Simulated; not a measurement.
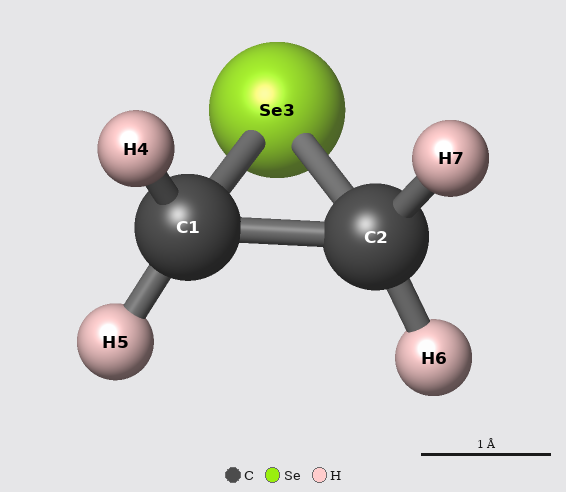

Figure made from data computed with an electronic-structure code.

Orthographic view with a scale bar. Geometry: relaxed with PBE0-D4/def2-TZVP with one coordinate held away from its value at the minimum.

Reconstruct the coordinates (Å) as seen: x to the right, y up, z towards the viewer, origin at the mean of the atomic positions.

```xyz
7
C2H4Se
C   -0.74  -0.01   0.15
C    0.73  -0.09   0.06
Se  -0.04   0.90  -1.45
H   -1.14   0.60   0.81
H   -1.30  -0.91  -0.09
H    1.18  -1.03  -0.22
H    1.31   0.53   0.73
```

Run time: the run behind this (7 atoms in its input) took 14 s on 2 threads (processor not recorded). The program was a development build.
